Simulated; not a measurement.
# One crystal, many levels of theory: MoS2/MoS2/MoS2 (multilayer of trigonal-prismatic sheets)

What gap does each level of theory give for MoS2/MoS2/MoS2 (multilayer of trigonal-prismatic sheets), and in what time?

Main program and level: unnamed code; density functionals, hybrids and G0W0, plane waves, PAW.

## 1. Set-up

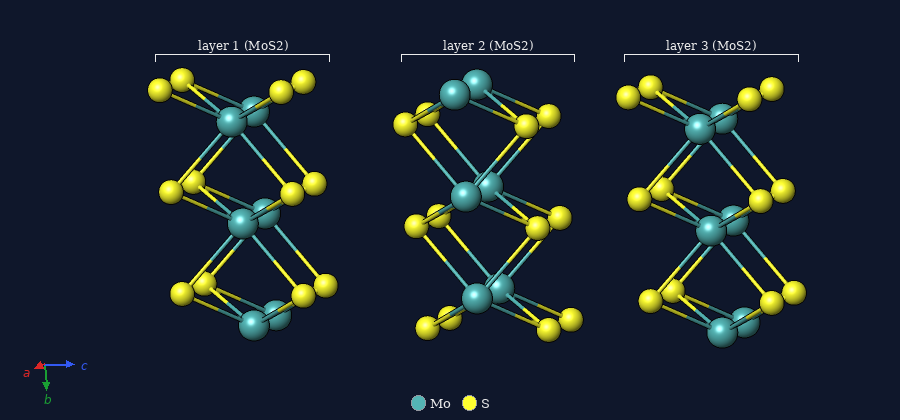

Start, viewed from the side, with the c axis across the page; molybdenum teal, sulfur yellow. 2×3×1 cells are drawn.

The cell holds 9 atoms: 3 Mo and 6 S. Its edges and angles: a = 3.151 Å, b = 3.151 Å, c = 53.700 Å, α = 90.0°, β = 90.0°, γ = 120.0°. Regions: layer 1 (MoS2), 3 atoms (1 Mo and 2 S); layer 2 (MoS2), 3 atoms (1 Mo and 2 S); layer 3 (MoS2), 3 atoms (1 Mo and 2 S). Vacuum lies along c.

As a file:

```cif
data_structure
_symmetry_space_group_name_H-M 'P 1'
_symmetry_Int_Tables_number 1
_cell_length_a 3.1509
_cell_length_b 3.1509
_cell_length_c 53.7000
_cell_angle_alpha 90.000
_cell_angle_beta 90.000
_cell_angle_gamma 120.000
_cell_volume 461.72
loop_
_atom_site_label
_atom_site_type_symbol
_atom_site_fract_x
_atom_site_fract_y
_atom_site_fract_z
_atom_site_occupancy
Mo1 Mo 0.33333 0.66667 0.38729 1
S2 S 0.66667 0.33333 0.41646 1
S3 S 0.66667 0.33333 0.35810 1
Mo4 Mo 0.66667 0.33333 0.50000 1
S5 S 0.33333 0.66667 0.52915 1
S6 S 0.33333 0.66667 0.47085 1
Mo7 Mo 0.33333 0.66667 0.61271 1
S8 S 0.66667 0.33333 0.64190 1
S9 S 0.66667 0.33333 0.58354 1
```

The structure was relaxed with PBE-D3(BJ). The runs that relaxed it are not among those shown. The default PAW set here is soft_2. Its files were made with PBE. The Coulomb interaction is cut off across the vacuum.

## 2. PBE on the 9×9×1 mesh

Levels along a band path and on the mesh show where this functional puts the band edges.

This step: DFT, PBE, plane waves, PAW.

Contents of input.yaml:

```yaml
crystal:
  lattice:
    - [3.1509200992, 0.0, 0.0]
    - [-1.5754600496, 2.7287768512, 0.0]
    - [0.0, 0.0, 53.7]
  atoms:
    - { symbol: Mo, position: [0.3333333333, 0.6666666667, 0.3872916355] }
    - { symbol: S, position: [0.6666666667, 0.3333333333, 0.4164551226] }
    - { symbol: S, position: [0.6666666667, 0.3333333333, 0.3580969431] }
    - { symbol: Mo, position: [0.6666666667, 0.3333333333, 0.5] }
    - { symbol: S, position: [0.3333333333, 0.6666666667, 0.5291484204] }
    - { symbol: S, position: [0.3333333333, 0.6666666667, 0.4708515796] }
    - { symbol: Mo, position: [0.3333333333, 0.6666666667, 0.6127083645] }
    - { symbol: S, position: [0.6666666667, 0.3333333333, 0.6419030569] }
    - { symbol: S, position: [0.6666666667, 0.3333333333, 0.5835448774] }
  periodic: [true, true, false]
kpoints:
  mp_grid: { grid: [9, 9, 1] }
  band_path:
    path:
      - [0, 0, 0]
      - [0.5, 0, 0]
      - [0.3333333333333, 0.3333333333333, 0]
      - [0, 0, 0]
    npoints: 10
hamiltonian:
  xc: pbe
scf:
  occupations: { method: fermi_dirac, width: 0.02 }
  n_extra_bands: 7
output:
  eigenvalues: true
  write_density: true
  write_potential: true
  elf: true
  volumetric_format: npy
```

Started as:

```console
> dft run input.yaml --threads 3 --pin off --max-ram 92160MiB --backend cuda --events-out ev --progress --plain --runs-dir out --devices 1 --max-vram 13GiB  # rebuilt from the run's record
```

Numbers of over 12 decimals in the logs are rounded to 6 here.

What it wrote:

```text
scf.n_extra_bands = 7 over 39 filled bands (N_el = 78.0): the run solves 46 bands
GPUs: using 1 of 1 available (devices: 1).
Engine: dft, x86_64-unknown-linux-gnu
Pseudopotentials: kind: paw
Pseudopotential: Mo, paw, valence charge 14, recommended cutoff 420 eV (normal), Mo.paw
Pseudopotential: S, paw, valence charge 6, recommended cutoff 420 eV (normal), S.paw
Functional definition: PBE
  parameter kappa = 0.804
  parameter beta = 0.066725
  exchange = pbe_x(kappa = kappa, mu = beta*pi^2/3)
  correlation = pbe_c(beta = beta)
device memory: the entry about to start is reckoned to put 6.0 GiB on a device that reports 29.3 GiB free (of which the cap on the GPU budget leaves the run 13.0 GiB)
GPU FFT provider: cuFFT
GPU libraries: cuBLAS 13.8.2, cuFFT 12.4.0, cuSOLVER 12.3.4
Crystal: 9 atoms, lattice volume = 461.721 Å³
Basis set: ecut = 420 eV, 8939 PW (Γ)
Bands: 46, of which v1, the nominal top of the filled ones, is band 39 counted from 1 (38 counted from 0)
Symmetry: 12 space group operations
Space group: P-6m2 (ITA 187), of the structure as read, at distance tolerance 7.7e-5 Å
k-points: 12 of 81 (time reversal used)
Non-local potential: Mo, projectors of the file, l = 0: 3, l = 1: 2, l = 2: 2, l = 3: 1
Non-local potential: S, projectors of the file, l = 0: 2, l = 1: 2, l = 2: 2
PAW form: soft (Blöchl's): semilocal exchange-correlation on the pseudo side does not see the compensation charge
PAW one-centre angular grid: Mo, 590 points (default); XC on 64 Gauss nodes
PAW one-centre angular grid: S, 110 points (default); XC on 64 Gauss nodes
Initial density: superposition of atomic densities (neutral atoms: chi_scale 0, normalization atom), corrected by the library's trained network
Initial wavefunctions: pseudopotential atomic-orbital guess
GPU buffer pool allocated for 207360 grid points (all kernels)
GPU transforms: local potential and band sums: pruned to the plane-wave sphere, on 24×24×360
Functional: x = pbe(κ = 0.804, μ = 0.219515), c = pbe(β = 0.066725)
SCF iter   1: F=—  HF=-20288.267173 eV  |F-HF|=—  |Δ(HF+E_count)|=         —  Δρ=3.42e-3  dr2=1.12e-1  ethr=1.77e-3  ⟨swp⟩=11.8  Hψ=3563  notcnv=0
preconditioner: auto → Resta (q_TF=auto, 2.029 Å⁻¹)  ε∞=3.8  [insulator: Δε(μ)=1.031 eV  Ē_g=7.606 eV  σ=0.020 eV  W_gap=1.00  n_scr=34 (ndim 8)  ℏωp=12.7 eV  f_vac=0.650  D(μ)=0.00/eV (n_scr^D=0)  ε∞_Penn≈3.8  vacuum switching on, ρ_ref=4.2e-3 e/Å³]
SCF iter   2: F=—  HF=-20288.282069 eV  |F-HF|=—  |Δ(HF+E_count)|=   1.49e-2  Δρ=2.29e-3  dr2=7.39e-2  ethr=1.43e-4  ⟨swp⟩=4.4  Hψ=1376  notcnv=0  defer=15
SCF iter   3: F=—  HF=-20288.278445 eV  |F-HF|=—  |Δ(HF+E_count)|=   3.62e-3  Δρ=1.49e-3  dr2=3.10e-3  ethr=9.47e-5  ⟨swp⟩=3.9  Hψ=1092  notcnv=0  defer=13
SCF iter   4: F=—  HF=-20288.283658 eV  |F-HF|=—  |Δ(HF+E_count)|=   5.21e-3  Δρ=1.77e-4  dr2=3.40e-4  ethr=3.98e-6  ⟨swp⟩=3.8  Hψ=1512  notcnv=0  defer=13
SCF iter   5: F=—  HF=-20288.283637 eV  |F-HF|=—  |Δ(HF+E_count)|=   2.08e-5  Δρ=6.80e-5  dr2=2.72e-5  ethr=4.35e-7  ⟨swp⟩=3.2  Hψ=1110  notcnv=0  defer=13
SCF iter   6: F=—  HF=-20288.283806 eV  |F-HF|=—  |Δ(HF+E_count)|=   1.69e-4  Δρ=5.43e-5  dr2=3.70e-5  ethr=3.48e-8  ⟨swp⟩=4.1  Hψ=1480  notcnv=0  defer=13
SCF iter   7: F=—  HF=-20288.283803 eV  |F-HF|=—  |Δ(HF+E_count)|=   3.31e-6  Δρ=8.78e-6  dr2=7.86e-7  ethr=3.48e-8  ⟨swp⟩=2.2  Hψ=779  notcnv=0  defer=13
SCF iter   8: F=—  HF=-20288.283803 eV  |F-HF|=—  |Δ(HF+E_count)|=   8.10e-8  Δρ=5.50e-6  dr2=3.54e-7  ethr=1.01e-9  ⟨swp⟩=3.4  Hψ=1365  notcnv=0  defer=13
SCF iter   9: F=—  HF=-20288.283803 eV  |F-HF|=—  |Δ(HF+E_count)|=   1.34e-8  Δρ=4.63e-6  dr2=2.46e-7  ethr=4.53e-10  ⟨swp⟩=2.9  Hψ=1062  notcnv=0  defer=13
SCF iter  10: F=-20288.283803 eV  HF=-20288.283803 eV  |F-HF|=1.52e-9  |Δ(HF+E_count)|=   3.39e-8  Δρ=8.98e-7  dr2=4.81e-9  ethr=1.28e-10  ⟨swp⟩=9.9  Hψ=2122  notcnv=0
SCF 1 converged in 10 iterations: F = -20288.283803 eV  dr2 = 4.81e-9
[...]
device memory: the entry about to start is reckoned to put 4.2 GiB on a device that reports 29.2 GiB free (of which the cap on the GPU budget leaves the run 13.0 GiB)
NSCF: frozen V_eff on 31 k-points
WARN: The output density's exchange-correlation potential varies sharply where the density is thin. Do not read a vacuum level from v_tot or v_xc, or from such a field of the output density. On a cell that repeats whose density bears no net charge and no dipole along the vacuum's axis use v_es (v_loc + v_h of the components); under efield.dipole_correction with no amplitude use v_es + v_field, which holds any externa [...]
SCF converged after 10 iterations
Free energy (F): -20288.283803 eV
Harris-Foulkes:  -20288.283803 eV  (|F-HF|=1.52e-9)
Internal energy: -20288.283803 eV  (E = F + TS)
E sigma→0 (E₀):  -20288.283803 eV
Fermi energy:    -4.785039 eV
--- Per-component energies (eV) ---
  E_band       = -1729.167733
  E_kinetic    = 1970.670388
  E_local      = -489868.818494  (includes V_loc(G=0)·N_el)
  E_nonlocal   = 597.685929
  E_hartree    = 243623.992590
  E_xc         = -1136.583065
  E_vxc        = -1216.469230  (∫ρ·V_xc dr)
  E_paw        = -13204.739019  (= ΣΔE_a)
  E_vpaw       = -460.209952  (= ΣTr[D̂ρ^β])
  E_aug_tail   = 0.000121  (compensation charges beyond the density's cutoff)
  E_ewald      = 237729.507747
  E_smearing   = -0.000000  (= −TS)
  E_closure    = 0.000000  (closes the sum)
  Σ components = -20288.283803   (vs F -20288.283803, Δ=0.00e0)
--- Band table (eV; the first three rows and the last of 12) ---
  k-point 0: bands = [... 35 lower, -6.9552, -6.2681, -5.6311, -5.3007, -3.1159, -3.1159, -3.0956, -3.0956, ... 3 higher]
  k-point 1: bands = [... 35 lower, -6.6520, -6.2856, -5.8202, -5.6418, -3.3191, -3.2972, -3.2834, -3.2782, ... 3 higher]
  k-point 2: bands = [... 35 lower, -6.8764, -6.5850, -6.4900, -6.4851, -3.9278, -3.7032, -3.5432, -3.4415, ... 3 higher]
  k-point 11: bands = [... 35 lower, -8.0082, -6.0103, -5.9352, -5.8675, -4.1471, -4.1365, -4.1355, -3.3425, ... 3 higher]
```

The job ended after 11 s (1 × NVIDIA H100 80GB HBM3 (shared by 6 runs) with 3 threads of AMD EPYC 7R13 (Zen 3), shared host; peak memory 1.1 GiB).

Numbers from this step:

* filled bands: 39
* gap: 1.005 eV
* valence top at: Γ
* conduction bottom at: k = (0.167, 0.167, 0.000)
* least direct gap: 1.720 eV
* cell height: 53.7 Å
* thickness between outer atoms: 15.24 Å
* ionisation potential (top face): 5.301 eV
* electron affinity (top face): 4.296 eV

Over mesh and path the gap is 1.005 eV, from k = Γ to k = (0.167, 0.167, 0.000). The least direct gap found is 1.720 eV, at k = (0.333, 0.333, 0.000). On the 9×9×1 mesh alone the same run gives 1.081 eV, so that mesh misses an edge of PBE: 1.081 − 1.005 = +0.076 eV. The program's warnings for this run: xc potential rough in thin density.

## 3. PBE+SOC on the 9×9×1 mesh

This run has two-component orbitals with spin-orbit coupling.

This step: DFT, PBE with spin-orbit coupling, plane waves, PAW.

Changes to input.yaml since step 2:

```diff
@@ -20,7 +20,7 @@
     path:
-      - [0, 0, 0]
-      - [0.5, 0, 0]
-      - [0.3333333333333, 0.3333333333333, 0]
-      - [0, 0, 0]
-    npoints: 10
+      - [0.0, 0.0, 0.0]
+      - [0.5, 0.0, 0.0]
+      - [0.3333333333, 0.3333333333, 0.0]
+      - [0.1666666667, 0.1666666667, 0.0]
+    npoints: 1
 hamiltonian:
@@ -29,3 +29,6 @@
   occupations: { method: fermi_dirac, width: 0.02 }
-  n_extra_bands: 7
+  n_extra_bands: 14
+magnetization:
+  noncollinear: true
+  spin_orbit: true
 output:
```

What it wrote:

```text
[...]
GPUs: using 1 of 1 available (devices: 1).
[...]
non-collinear run that drives no moment, with spin-orbit: no starting moment large enough to seed its density (crystal.atoms[].spin), no starting occupations that ask for one, no magnetisation constraint and no magnetic field, so the semilocal B_xc is pinned to zero
[...]
GPU FFT provider: cuFFT
GPU libraries: cuBLAS 13.8.2, cuFFT 12.4.0, cuSOLVER 12.3.4
Crystal: 9 atoms, lattice volume = 461.721 Å³
Basis set: ecut = 420 eV, 8939 PW (Γ)
Bands: 92, of which v1, the nominal top of the filled ones, is band 78 counted from 1 (77 counted from 0)
Symmetry: 12 space group operations + 12 with time reversal
[...]
k-points: 12 of 81 (time reversal used)
Projection manifold: j_resolved (fully-relativistic pseudo-atomic orbitals)
[...]
GPU buffer pool allocated for 207360 grid points (all kernels)
[...]
site 4: m = (+0.0000, +0.0000, +0.0000) μB, |m| = 0.0000 μB  (R = 0.99 Å)
  site 5: m = (+0.0000, +0.0000, +0.0000) μB, |m| = 0.0000 μB  (R = 0.99 Å)
  site 6: m = (+0.0000, +0.0000, +0.0000) μB, |m| = 0.0000 μB  (R = 0.99 Å)
  site 7: m = (+0.0000, +0.0000, +0.0000) μB, |m| = 0.0000 μB  (R = 0.99 Å)
  site 8: m = (+0.0000, +0.0000, +0.0000) μB, |m| = 0.0000 μB  (R = 0.99 Å)
Free energy (F): -20291.819252 eV
[...]
Internal energy: -20291.819252 eV  (E = F + TS)
E sigma→0 (E₀):  -20291.819252 eV
Fermi energy:    -4.783961 eV
[...]
--- Band table (eV; the first three rows and the last of 12) ---
  k-point 0: bands = [... 74 lower, -5.6277, -5.6277, -5.2967, -5.2967, -3.1571, -3.1571, -3.1355, -3.1355, ... 10 higher]
  k-point 1: bands = [... 74 lower, -5.8177, -5.8177, -5.6386, -5.6386, -3.3359, -3.3359, -3.3063, -3.3063, ... 10 higher]
  k-point 2: bands = [... 74 lower, -6.4875, -6.4875, -6.4818, -6.4818, -3.9292, -3.9292, -3.7066, -3.7066, ... 10 higher]
  k-point 11: bands = [... 74 lower, -6.0064, -5.8609, -5.8434, -5.8275, -4.1501, -4.1483, -4.1394, -4.1385, ... 10 higher]
[key lines of the parts left out:]
SCF converged after 13 iterations
Magnetization: |M| = 0.0000 μB,  M = (+0.0000, +0.0000, +0.0000) μB
```

Run time: 8.6 s. Hardware: 1 × NVIDIA H100 80GB HBM3 (shared by 6 runs) with 3 threads; peak memory 1.4 GiB.

This step gave:

| Quantity | Value |
| --- | --- |
| gap | 0.9974 eV |
| valence top at | Γ |
| conduction bottom at | k = (0.167, 0.167, 0.000) |
| least direct gap | 1.677 eV |
| cell height | 53.7 Å |
| thickness between outer atoms | 15.24 Å |
| ionisation potential (top face) | 5.297 eV |
| electron affinity (top face) | 4.299 eV |

Over mesh and listed points the gap is 0.997 eV, from k = Γ to k = (0.167, 0.167, 0.000). The least direct gap found is 1.677 eV, at k = (0.333, 0.333, 0.000). On the 9×9×1 mesh alone the same run gives 1.074 eV, so that mesh misses an edge of PBE+SOC: 1.074 − 0.997 = +0.077 eV. PBE+SOC against PBE: 0.997 − 1.005 = −0.008 eV, with the same mesh, set of files (read in its fully relativistic form for the spin-orbit run) and cutoff, and both edges at the same k points. The spin-orbit run sees mesh and listed points alone, so its gap is an upper bound: the coupling can move an edge off these points, the more so as this crystal has no centre of inversion, and the change over the zone, its sign included where it is small, is not known. The program's warnings for this run: xc potential rough in thin density.

## 4. HSE06 on the 9×9×1 mesh

HSE06 mixes in a quarter of exact exchange at short range.

This step: DFT, HSE06, plane waves, PAW.

Changes to input.yaml since step 3:

```diff
@@ -26,9 +26,6 @@
 hamiltonian:
-  xc: pbe
+  xc: hse06
 scf:
-  occupations: { method: fermi_dirac, width: 0.02 }
-  n_extra_bands: 14
-magnetization:
-  noncollinear: true
-  spin_orbit: true
+  occupations: { method: fixed }
+  n_extra_bands: 7
 output:
```

What it wrote:

```text
[...]
GPUs: using 1 of 1 available (devices: 1).
[...]
davidson cushion auto → on  (no smearing: the cushion is to keep the highest requested band from converging to the state above it; pin scf.eigensolver.cushion to override)
[...]
GPU FFT provider: cuFFT
GPU libraries: cuBLAS 13.8.2, cuFFT 12.4.0, cuSOLVER 12.3.4
Crystal: 9 atoms, lattice volume = 461.721 Å³
Basis set: ecut = 420 eV, 8939 PW (Γ)
[...]
k-point 0: bands = [... 35 lower, -7.6324, -6.7875, -6.1115, -5.7334, -2.8132, -2.8132, -2.7937, -2.7937, ... 3 higher]
  k-point 1: bands = [... 35 lower, -7.2908, -6.8195, -6.3267, -6.1071, -3.0662, -3.0274, -2.9850, -2.9846, ... 3 higher]
  k-point 2: bands = [... 35 lower, -7.5525, -7.1581, -7.0542, -7.0377, -3.7393, -3.4956, -3.3327, -3.2197, ... 3 higher]
  k-point 11: bands = [... 35 lower, -8.8295, -6.4391, -6.3595, -6.2866, -4.0991, -4.0871, -4.0861, -3.0382, ... 3 higher]
  the weakly bound empty levels are not read free of the cell's end (exact_exchange)
[key lines of the parts left out:]
Free energy (F): -20297.365501 eV
Fermi energy:    -5.733399 eV
```

Run time: 1.7 min. Hardware: 1 × NVIDIA H100 80GB HBM3 (shared by 6 runs) with 3 threads; peak memory 2.4 GiB.

This step gave:

| Item | Value |
| --- | --- |
| gap | 1.580 eV |
| valence top at | Γ |
| conduction bottom at | k = (0.167, 0.167, 0.000) |
| least direct gap | 2.188 eV |
| ionisation potential (top face) | 5.733 eV |
| electron affinity (top face) | 4.154 eV |
| exact-exchange fraction | 0.25 |

Over mesh and listed points the gap is 1.580 eV, from k = Γ to k = (0.167, 0.167, 0.000). The least direct gap found is 2.188 eV, at k = (0.333, 0.333, 0.000). On the 9×9×1 mesh alone the same run gives 1.634 eV, so that mesh misses an edge of HSE06: 1.634 − 1.580 = +0.054 eV. HSE06 against PBE: 1.580 − 1.005 = +0.575 eV, with the same mesh, files and cutoff, and both edges at the same k points. The program's warnings for this run: xc potential rough in thin density.

(Continued in part 2 of 2.)

[Paths, hosts, dates, memory and timing lines, banners, echoed tables and standing remarks are left out of the program output.]

[Logs are printed without paths, hosts, clocks, repeated set-up lines and the standing remarks that a program may print on its own settings, such as how far it seeks lower states.]

[Runs of the session that timed out or met a known fault of the program may be left out.]

[Cells called generated may have been cut or substituted from an entry of the Crystallography Open Database or the Materials Project.]

[Hosts, paths, dates, database ids (printed as entryN), source tags and the programs' standing remarks are cut or masked in the printed files.]
